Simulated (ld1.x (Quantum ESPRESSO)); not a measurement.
# Terbium: generating and testing a PAW potential

Aim: build the potential from the settings below, then test how well it stands in for the atom: other configurations, scattering, ghost states and the plane-wave cutoff that it needs.

The numbers are computed with ld1.x (Quantum ESPRESSO) 7.5 (PBE, scalar-relativistic, spin-unpolarised reference atom).

### Step 1. The design

Typed settings, in words:

| Quantity | Value |
| --- | --- |
| element | terbium (Tb, Z = 65) |
| type | PAW |
| frozen core | [Kr] 4d10 |
| valence charge | 19 |
| reference configuration | 4f9 5s2 5p6 5d0 6s0 6p0 (charge +2) |
| partial waves | 5s (bound): rcut 1.80, rcutus 2.15 bohr; 6s (bound, empty): rcut 1.80, rcutus 2.15 bohr; 5p (bound): rcut 2.00, rcutus 2.15 bohr; 6p (bound, empty): rcut 2.00, rcutus 2.15 bohr; 5d (bound, empty): rcut 3.05, rcutus 3.65 bohr; 5d channel at -0.4 Ry: rcut 3.05, rcutus 3.65 bohr; 4f (bound): rcut 1.25, rcutus 1.60 bohr; 4f channel at 1.2 Ry: rcut 1.25, rcutus 1.60 bohr |
| local potential | all-electron potential smoothed inside 2.70 bohr (lloc = -1) |
| core correction | not asked for |
| augmentation charge | BESSEL, radius 1.00 bohr |

### Step 2. The generation run

Tb.in

```
 &input
   title='Tb', zed=65., rel=1, dft='PBE', iswitch=3,
   config='[Xe] 4f9 5d0 6s0 6p0',
   nld=4, rlderiv=3.95, eminld=-7.0, emaxld=5.0, deld=0.02
 /
 &inputp
   pseudotype=3, lpaw=.true., tm=.true., lloc=-1, rcloc=2.70,
   nlcc=.false.,
   which_augfun='BESSEL', rmatch_augfun=1.00,
   file_pseudopw='Tb.UPF', file_wfcaegen='ae.wfc', file_wfcncgen='nc.wfc', file_beta='beta', file_chi='chi', file_wfcusgen='us.wfc'
 /
8
5S  1  0   2.00   0.00  1.80  2.15  0.0
6S  2  0   0.00   0.00  1.80  2.15  0.0
5P  2  1   6.00   0.00  2.00  2.15  0.0
6P  3  1   0.00   0.00  2.00  2.15  0.0
5D  3  2   0.00   0.00  3.05  3.65  0.0
5D  3  2   0.00  -0.40  3.05  3.65  0.0
4F  4  3   9.00   0.00  1.25  1.60  0.0
4F  4  3   0.00   1.20  1.25  1.60  0.0
 &test
   configts(1)='4f9 5s2 5p6 5d0 6s0 6p0'
 /
```

On the command line:

```
$ ld1.x < Tb.in > Tb.out
```

The output, Tb.out (without the banner and most projector matrices):

```text
     Program LD1 v.7.5
     --------------------------- All-electron run ----------------------------

     Tb
     scalar relativistic calculation

     atomic number is 65.00
     dft =PBE   lsd =0 sic =0 latt =0  beta=0.20 tr2=1.0E-14
     Exchange-correlation= PBE
                           (   1   4   3   4   0   0   0)
     mesh =1263 r(mesh) =  99.54529 a.u. xmin = -7.00 dx = 0.01250
     1 Ry =  13.60569312 eV, c = 137.03599908

     n l     nl                  e(Ry)          e(Ha)          e(eV)
     1 0     1S 1( 2.00)     -3812.8265     -1906.4133    -51876.1475
     2 0     2S 1( 2.00)      -632.8856      -316.4428     -8610.8476
     2 1     2P 1( 6.00)      -562.4439      -281.2219     -7652.4391
     3 0     3S 1( 2.00)      -141.1531       -70.5766     -1920.4860
     3 1     3P 1( 6.00)      -119.4333       -59.7167     -1624.9734
     4 0     4S 1( 2.00)       -28.7661       -14.3830      -391.3821
     4 1     4P 1( 6.00)       -21.6179       -10.8089      -294.1259
     3 2     3D 1(10.00)       -91.1530       -45.5765     -1240.1999
     5 0     5S 1( 2.00)        -4.5144        -2.2572       -61.4211
     5 1     5P 1( 6.00)        -2.8437        -1.4219       -38.6911
     4 2     4D 1(10.00)       -11.8110        -5.9055      -160.6971
     4 3     4F 1( 9.00)        -1.2365        -0.6183       -16.8238
     5 2     5D 1( 0.00)        -0.9987        -0.4993       -13.5878
     6 0     6S 1( 0.00)        -1.0534        -0.5267       -14.3328
     6 1     6P 1( 0.00)        -0.7392        -0.3696       -10.0568

     final scf error:  8.0E-15 reached in  31 iterations

     Etot =  -23416.590081 Ry,  -11708.295041 Ha, -318598.938634 eV

     Ekin =   25205.626224 Ry,   12602.813112 Ha,  342940.015373 eV
     Encl =  -57165.593627 Ry,  -28582.796813 Ha, -777777.524077 eV
     Eh   =    9054.550742 Ry,    4527.275371 Ha,  123193.438756 eV
     Exc  =    -511.173420 Ry,    -255.586710 Ha,   -6954.868686 eV

     normalization and overlap integrals

     s(1S/1S) =  1.000000  <r> =   0.0215  <r2> =    0.0006  r(max) =   0.0136
     s(2S/2S) =  1.000000  <r> =   0.0915  <r2> =    0.0099  r(max) =   0.0772
     s(2P/2P) =  1.000000  <r> =   0.0809  <r2> =    0.0080  r(max) =   0.0632
     s(3S/3S) =  1.000000  <r> =   0.2393  <r2> =    0.0655  r(max) =   0.2205
     s(3P/3P) =  1.000000  <r> =   0.2381  <r2> =    0.0657  r(max) =   0.2150
     s(4S/4S) =  1.000000  <r> =   0.5415  <r2> =    0.3309  r(max) =   0.5031
     s(4P/4P) =  1.000000  <r> =   0.5737  <r2> =    0.3744  r(max) =   0.5289
     s(3D/3D) =  1.000000  <r> =   0.2165  <r2> =    0.0551  r(max) =   0.1761
     s(5S/5S) =  1.000000  <r> =   1.3251  <r2> =    1.9764  r(max) =   1.1772
     s(5P/5P) =  1.000000  <r> =   1.5607  <r2> =    2.7670  r(max) =   1.3507
     s(4D/4D) =  1.000000  <r> =   0.6239  <r2> =    0.4520  r(max) =   0.5491
     s(4F/4F) =  1.000000  <r> =   0.8936  <r2> =    1.0849  r(max) =   0.5561
     s(5D/5D) =  1.000000  <r> =   2.4851  <r2> =    7.2370  r(max) =   1.9408
     s(6S/6S) =  1.000000  <r> =   3.4242  <r2> =   13.0916  r(max) =   3.0821
     s(6P/6P) =  1.000000  <r> =   4.2003  <r2> =   19.7517  r(max) =   3.7645

     ------------------------ End of All-electron run ------------------------

     --------------------- Generating PAW atomic setup --------------------

      Generating local potential from pseudized AE potential:
      Matching radius rcloc =   2.7000

      Local pseudo, rcloc= 2.720 Estimated cut-off energy=     3.10 Ry

      Computing core charge for PAW:

       r > 0.79 : true rho core
       r < 0.79 : rho core = a sin(br)/r    a=  46.22  b=   3.33

      Integrated core pseudo-charge :  14.77
      Wfc-us  5S rcutus= 2.172  Estimated cut-off energy=    11.75 Ry
      Wfc-us  6S rcutus= 2.172  Estimated cut-off energy=    23.88 Ry
      Wfc-us  5P rcutus= 2.172  Estimated cut-off energy=    17.68 Ry
      Wfc-us  6P rcutus= 2.172  Estimated cut-off energy=    31.39 Ry
      Wfc-us  5D rcutus= 3.672  Estimated cut-off energy=     8.82 Ry
      Wfc-us  5D rcutus= 3.672  Estimated cut-off energy=    15.45 Ry
      Wfc-us  4F rcutus= 1.609  Estimated cut-off energy=    61.67 Ry
      Wfc-us  4F rcutus= 1.609  Estimated cut-off energy=    53.30 Ry

     Required augmentation: BESSEL   radius:    1.000000
     Suggested rho cutoff for augmentation: 154.41 Ry

     Estimated PAW energy = -727.187019 Ryd

     The PAW screened D coefficients
     1.12204     1.30652     0.00000     0.00000     0.00000     0.00000
     0.00000     0.00000
     1.30652     0.60659     0.00000     0.00000     0.00000     0.00000
     0.00000     0.00000
     0.00000     0.00000    -0.86750    -0.14573     0.00000     0.00000
     0.00000     0.00000
     0.00000     0.00000    -0.14573    -0.12176     0.00000     0.00000
     0.00000     0.00000
     0.00000     0.00000     0.00000     0.00000    -0.48877    -0.06629
     0.00000     0.00000
     0.00000     0.00000     0.00000     0.00000    -0.06629    -0.20593
     0.00000     0.00000
     0.00000     0.00000     0.00000     0.00000     0.00000     0.00000
    -3.15827    -0.10216
     0.00000     0.00000     0.00000     0.00000     0.00000     0.00000
    -0.10216     0.17323

     The PAW descreened D coefficients (US)
    -3.84604    -2.57645     0.00000     0.00000     0.00000     0.00000
     0.00000     0.00000
    -2.57645    -1.90065     0.00000     0.00000     0.00000     0.00000
     0.00000     0.00000
     0.00000     0.00000    -1.98468    -1.57254     0.00000     0.00000
     0.00000     0.00000
     0.00000     0.00000    -1.57254    -1.08849     0.00000     0.00000
     0.00000     0.00000
     0.00000     0.00000     0.00000     0.00000     6.06783    -0.61491
     0.00000     0.00000
     0.00000     0.00000     0.00000     0.00000    -0.61491    -5.99929
     0.00000     0.00000
     0.00000     0.00000     0.00000     0.00000     0.00000     0.00000
     3.57497     3.51124
     0.00000     0.00000     0.00000     0.00000     0.00000     0.00000
     3.51124     1.87950

     ------------------- End of pseudopotential generation -------------------

     [... the all-electron block is printed once more ...]


     Computing logarithmic derivative in   3.93292
     Computing logarithmic derivative in   3.93292
     Computing the partial wave expansion
     R is outside the sphere for l=    0 j= 0.00
     R is outside the sphere for l=    0 j= 0.00
     R is outside the sphere for l=    1 j= 0.00
     R is outside the sphere for l=    1 j= 0.00
     R is outside the sphere for l=    2 j= 0.00
     R is outside the sphere for l=    2 j= 0.00
     R is outside the sphere for l=    3 j= 0.00
     R is outside the sphere for l=    3 j= 0.00

     ---------------------- Testing the pseudopotential ----------------------

     Tb
     scalar relativistic calculation

     atomic number is 65.00   valence charge is 19.00
     dft = SLA  PW   PBX  PBC   lsd =0 sic =0 latt =0  beta=0.20 tr2=1.0E-14
     mesh =1263 r(mesh) =  99.54529 xmin = -7.00 dx = 0.01250

     n l     nl             e AE (Ry)        e PS (Ry)    De AE-PS (Ry)
     4 3     4F   1( 9.00)       -1.23653       -1.23653        0.00000
     1 0     5S   1( 2.00)       -4.51437       -4.51437        0.00000
     2 1     5P   1( 6.00)       -2.84375       -2.84375        0.00000
     3 2     5D   1( 0.00)       -0.99868       -0.99869        0.00000
     2 0     6S   1( 0.00)       -1.05344       -1.05344        0.00000
     3 1     6P   1( 0.00)       -0.73916       -0.73917        0.00001

     eps = 5.0E-15  iter =  7

     Etot =  -23416.590081 Ry,  -11708.295041 Ha, -318598.938634 eV
     Etotps =  -727.187018 Ry,    -363.593509 Ha,   -9893.883407 eV

     Ekin =     491.815623 Ry,     245.907812 Ha,    6691.492445 eV
     Encl =    -934.079838 Ry,    -467.039919 Ha,  -12708.803629 eV
     Ehrt =     226.250612 Ry,     113.125306 Ha,    3078.296395 eV
     Ecxc =    -511.173415 Ry,    -255.586708 Ha,   -6954.868617 eV

     ---------------------- End of pseudopotential test ----------------------
```

It took 2.6 s on 1 thread, shared host. (Generation and the later configuration tests together.)

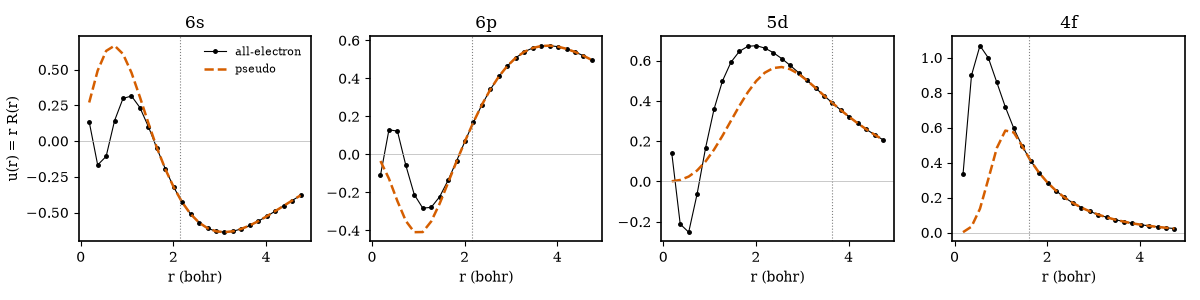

Bound waves of the atom and their pseudo partners (6s, 6p, 5d, 4f), with the matching radii dotted. The curves join 26 sampled radii, too few to resolve the innermost nodes.

[end of part 1 of 2]
